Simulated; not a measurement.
## Single-point calculation, with input and output: ZnO

The run: single-point calculation of ZnO (slab, 2 atoms in the cell). Method and program: DFT PBE+D3(BJ), scalar-relativistic, plane waves, PAW, no spin polarisation.

Figures and captions count atoms from 1; the log counts them from 0 in places.

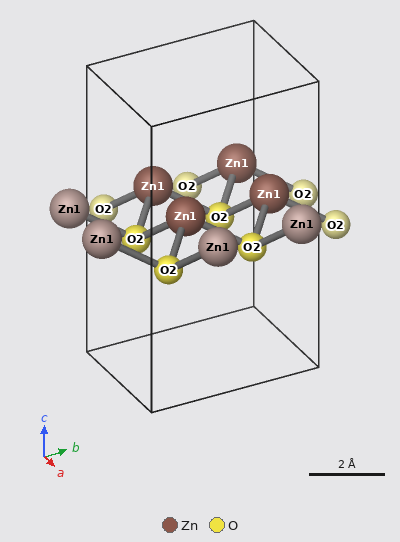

**Figure 1.** The structure (ball-and-stick view of the 2 × 2 repeat of the cell, with the vacuum cut short, seen slightly off an axis; neighbours outside the cell are drawn fainter; atoms are numbered from 1 in the order of the input).

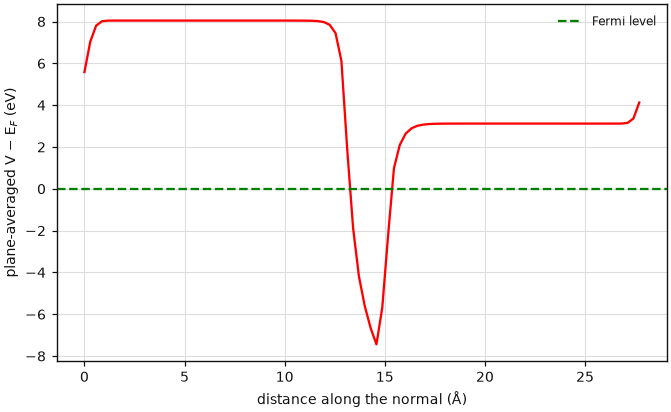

**Figure 2.** Plane average of the electrostatic potential energy of an electron across the cell, from the Fermi level. The vacuum level lies 3.12 eV above the Fermi level on the upper side and 8.05 eV on the lower.

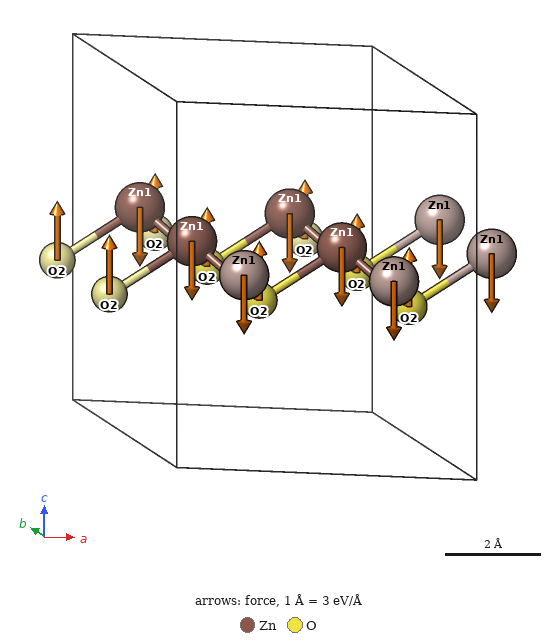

**Figure 3.** Forces on the atoms as orange arrows (ball-and-stick view of the 2 × 2 repeat of the cell, with the vacuum cut short, seen slightly off an axis; neighbours outside the cell are drawn fainter; atoms are numbered from 1 in the order of the input). The largest act on O2 (3.93 eV/Å); Zn1 (3.92 eV/Å). The geometry is not a stationary point of this energy.

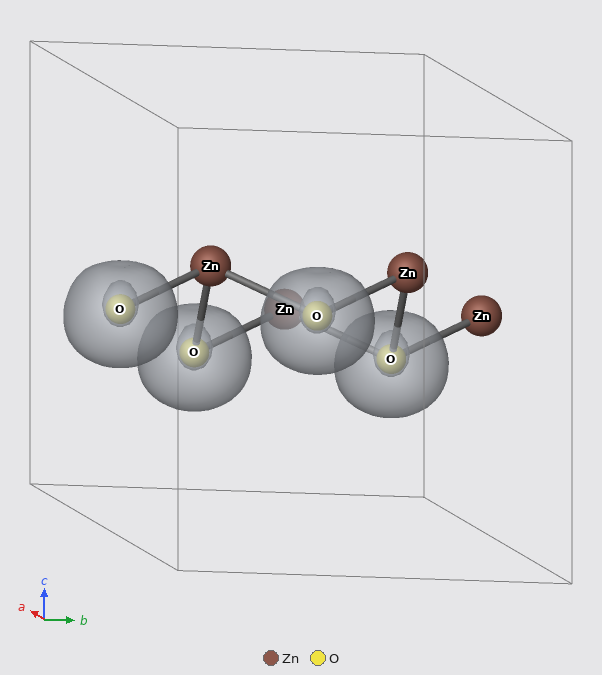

**Figure 4.** Isosurface of the electron localisation function at 0.65 (grey), seen at an oblique angle. Core shells and regions of very low density are left out. Sticks mark near contacts. Counts are for one cell; the picture repeats the cell along the surface.  Values along the shortest contacts: Zn–O (2.12 Å): the ELF is about 0.25 at the midpoint. In a PAW calculation such maps are meaningful between the atoms, not at the nuclei.

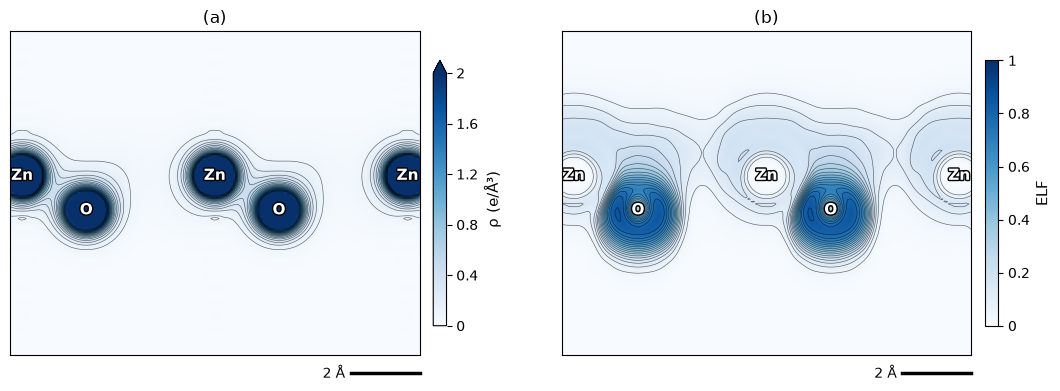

**Figure 5.** (a) valence charge density (pseudo); (b) electron localisation function on the (110) plane of the calculation cell, a cut from vacuum to vacuum. The section cuts through Zn and O sites. Zn–O (2.12 Å): ρ at the midpoint is about 0.45 e/Å³; the ELF is about 0.25 at the midpoint. The density dies away to nearly zero in the vacuum.

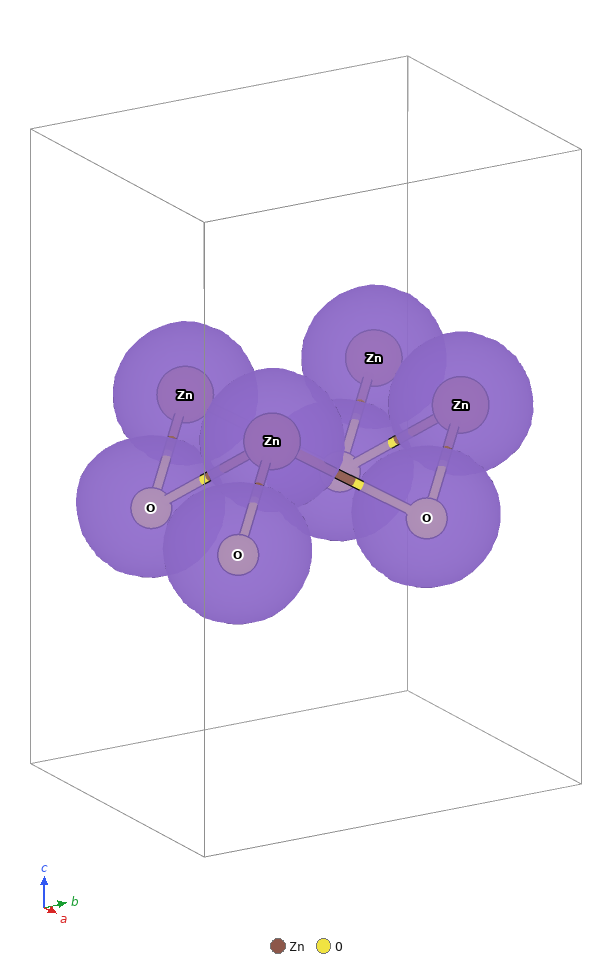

**Figure 6.** Isosurface of the valence pseudo-density at 0.6 e/Å³ (purple), seen slightly off an axis. Sticks mark near contacts. At this value the density breaks into separate islands; it holds about 80 % of the electrons treated as valence. It is pinched off along the Zn–O (2.12 Å) contacts. On the grid the lowest density along these lines, outside the cores, is 0.44 e/Å³ (Zn–O, 2.12 Å).

The input that produced these results follows, with the program's output.

**Input**
```yaml
crystal:
  lattice:
    - [3.233, 0.0, 0.0]
    - [-1.6165, 2.7998601304, 0.0]
    - [0.0, 0.0, 28.0]
  atoms:
    - { symbol: Zn, position: [0.3333333333, 0.6666666667, 0.5178571429] }
    - { symbol: O, position: [0.6666666667, 0.3333333333, 0.4821428571] }
  periodic: [true, true, false]
basis:
  ecutwfc: 420
kpoints:
  mp_grid: { grid: [9, 9, 1] }
hamiltonian:
  xc: pbe
  dispersion: d3bj
scf:
  occupations: { method: gaussian, width: 0.02 }
output:
  forces: true
  stress: true
  eigenvalues: true
  write_density: true
  write_potential: true
  elf: true
  volumetric_format: npy
```

Command:
```bash
dft run input.yaml --threads 1 --pin off --max-ram 3072MiB --backend cpu --events-out ev --progress --plain --runs-dir out
```

**The program's output**
```
Engine: dft, aarch64-unknown-linux-gnu
Pseudopotentials: kind: paw
Pseudopotential: Zn, paw, valence charge 12, recommended cutoff 420 eV (normal), Zn.paw
Pseudopotential: O, paw, valence charge 6, recommended cutoff 420 eV (normal), O.paw
Functional definition: PBE
  parameter kappa = 0.804
  parameter beta = 0.06672455060314922
  exchange = pbe_x(kappa = kappa, mu = beta*pi^2/3)
  correlation = pbe_c(beta = beta)
Crystal: 2 atoms, lattice volume = 253.455 Å³
Basis set: ecut = 420 eV, 5025 PW (Γ), exchange–correlation on 48×48×384 points (8 copies of the dense FFT grid, shifted against one another)
Bands: 13, of which v1, the nominal top of the filled ones, is band 9 counted from 1 (8 counted from 0)
Symmetry: 6 space group operations
Space group: P3m1 (ITA 156), of the structure as read, at distance tolerance 6.3e-5 Å
k-points: 12 of 81 (time reversal used)
Non-local potential: Zn, projectors of the file, l = 0: 2, l = 1: 2, l = 2: 3, l = 3: 1
Non-local potential: O, projectors of the file, l = 0: 2, l = 1: 2, l = 2: 1
PAW form: soft (Blöchl's): semilocal exchange-correlation on the pseudo side does not see the compensation charge
PAW one-centre angular grid: Zn, 590 points (default); XC on 64 Gauss nodes
PAW one-centre angular grid: O, 110 points (default); XC on 64 Gauss nodes
Initial density: superposition of atomic densities (neutral atoms: chi_scale 0, normalization atom), corrected by the library's trained network
Initial wavefunctions: pseudopotential atomic-orbital guess
Functional: x = pbe(κ = 0.804, μ = 0.2195149727645171), c = pbe(β = 0.06672455060314922)
SCF iter   1: F=—  HF=-3884.804447 eV  |F-HF|=—  |Δ(HF+E_count)|=         —  Δρ=2.51e-3  dr2=5.36e-2  ethr=1.77e-3  ⟨swp⟩=9.1  Hψ=1259  notcnv=0
preconditioner: auto → none  [insulator: Δε(μ)=0.495 eV  Ē_g=10.446 eV  σ=0.020 eV  W_gap=1.00  n_scr=14 (ndim 8)  ℏωp=9.9 eV  f_vac=0.831  D(μ)=0.00/eV (n_scr^D=0)  ε∞_Penn≈1.9]
SCF iter   2: F=—  HF=-3884.843336 eV  |F-HF|=—  |Δ(HF+E_count)|=   3.89e-2  Δρ=8.19e-3  dr2=3.94e-1  ethr=2.98e-4  ⟨swp⟩=2.9  Hψ=416  notcnv=0  recentre
SCF iter   3: F=—  HF=-3884.799599 eV  |F-HF|=—  |Δ(HF+E_count)|=   4.37e-2  Δρ=1.37e-3  dr2=8.75e-3  ethr=2.98e-4  ⟨swp⟩=4.1  Hψ=384  notcnv=0
SCF iter   4: F=—  HF=-3884.798369 eV  |F-HF|=—  |Δ(HF+E_count)|=   1.23e-3  Δρ=3.47e-4  dr2=6.29e-4  ethr=4.86e-5  ⟨swp⟩=2.6  Hψ=341  notcnv=0
SCF iter   5: F=—  HF=-3884.798566 eV  |F-HF|=—  |Δ(HF+E_count)|=   1.97e-4  Δρ=1.46e-4  dr2=5.35e-5  ethr=3.49e-6  ⟨swp⟩=2.9  Hψ=322  notcnv=0
SCF iter   6: F=—  HF=-3884.798620 eV  |F-HF|=—  |Δ(HF+E_count)|=   5.39e-5  Δρ=1.49e-4  dr2=4.49e-5  ethr=2.97e-7  ⟨swp⟩=3.2  Hψ=405  notcnv=0
SCF iter   7: F=—  HF=-3884.798612 eV  |F-HF|=—  |Δ(HF+E_count)|=   7.56e-6  Δρ=5.91e-5  dr2=8.32e-6  ethr=2.49e-7  ⟨swp⟩=3.0  Hψ=305  notcnv=0
SCF iter   8: F=—  HF=-3884.798612 eV  |F-HF|=—  |Δ(HF+E_count)|=   9.17e-8  Δρ=2.14e-5  dr2=9.85e-7  ethr=4.62e-8  ⟨swp⟩=2.6  Hψ=258  notcnv=0
SCF iter   9: F=-3884.798612 eV  HF=-3884.798612 eV  |F-HF|=7.42e-8  |Δ(HF+E_count)|=   1.37e-8  Δρ=6.49e-6  dr2=9.28e-8  ethr=5.56e-10  ⟨swp⟩=14.0  Hψ=1617  notcnv=0
SCF 1 converged in 9 iterations: F = -3884.798612 eV  dr2 = 9.28e-8
  greatest PAW one-centre occupation: 0.988 electrons in one spin orbital (limit 2), on the Zn atom at site 0 (counted from 0), in its partial waves of l = 2
SCF converged after 9 iterations
Free energy (F): -3884.798612 eV
Harris-Foulkes:  -3884.798612 eV  (|F-HF|=7.42e-8)
Internal energy: -3884.798612 eV  (E = F + TS)
E sigma→0 (E₀):  -3884.798612 eV
Fermi energy:    -5.584490 eV
--- Per-component energies (eV) ---
  E_band       = -199.929948
  E_kinetic    = 298.400236
  E_local      = -22400.347952  (includes V_loc(G=0)·N_el)
  E_nonlocal   = 664.659964
  E_hartree    = 10907.100455
  E_xc         = -207.223191
  E_vxc        = -141.013158  (∫ρ·V_xc dr)
  E_paw        = -1987.369622  (= ΣΔE_a)
  E_vpaw       = -435.825721  (= ΣTr[D̂ρ^β])
  E_aug_tail   = 0.001885  (compensation charges beyond the density's cutoff)
  E_ewald      = 8840.142847
  E_disp       = -0.163234  (pairwise vdW)
  E_smearing   = -0.000000  (= −TS)
  E_closure    = 0.000000  (closes the sum)
  Σ components = -3884.798612   (vs F -3884.798612, Δ=0.00e0)
--- Forces (eV/Å), atoms counted from 1 ---
  atom   1  Zn     0.00000000     0.00000000    -3.92487291
  atom   2  O     -0.00000000     0.00000000     3.92501915
  max |Σ_I F_I| component: 1.46e-4 eV/Å
--- 2D stress c σ (N/m, compression-positive) ---
       -3.922341      -0.000000       0.000000
       -0.000000      -3.922341       0.000000
        0.000000       0.000000       0.000000
  P = ½ c Tr σ = -3.9223 N/m
--- Band table (eV; the first three rows and the last of 12) ---
  k-point 0: bands = ["-22.0859", "-11.4572", "-11.3945", "-11.3945", "-11.0485", "-11.0485", "-9.2115", "-5.7590", "-5.7590", "-5.4108", "-2.6519 (-2.6615°)", "-1.9296", "-0.8947"]
  k-point 1: bands = ["-22.0398", "-11.4440", "-11.3779", "-11.3685", "-11.0710", "-11.0447", "-9.0856", "-6.1323", "-5.8365", "-5.2603", "-2.3917 (-2.4032°)", "-1.6730", "-0.6092"]
  k-point 2: bands = ["-21.9210", "-11.4448", "-11.3182", "-11.2864", "-11.1139", "-11.0153", "-8.8072", "-6.8161", "-6.0345", "-4.9019", "-1.6664 (-1.6796°)", "-0.9432", "0.1640"]
  k-point 11: bands = ["-21.6266", "-11.4420", "-11.1689", "-11.1027", "-11.0256", "-10.8524", "-8.6241", "-7.6793", "-6.8325", "-2.5905", "-0.4039", "0.5612", "3.4426"]
  ° read free of the cell's end (the report's vacuum.weakly_bound_levels)
```

**Summary**

- outcome: converged
- electrons treated: 18
- free energy: −3884.7986 eV
- work function, top face: 3.12 eV
- work function, bottom face: 8.05 eV
- Fermi energy: −5.584 eV
- gap on the k-point mesh: 0.35 eV
- work function (upper face): 3.12 eV
- largest force (length of the vector): 3.925 eV/Å
- hardware: 1 thread of Arm Neoverse V2, 24 GiB of memory available, shared host
- wall time: 5.5 s
- peak memory: 0.39 GiB
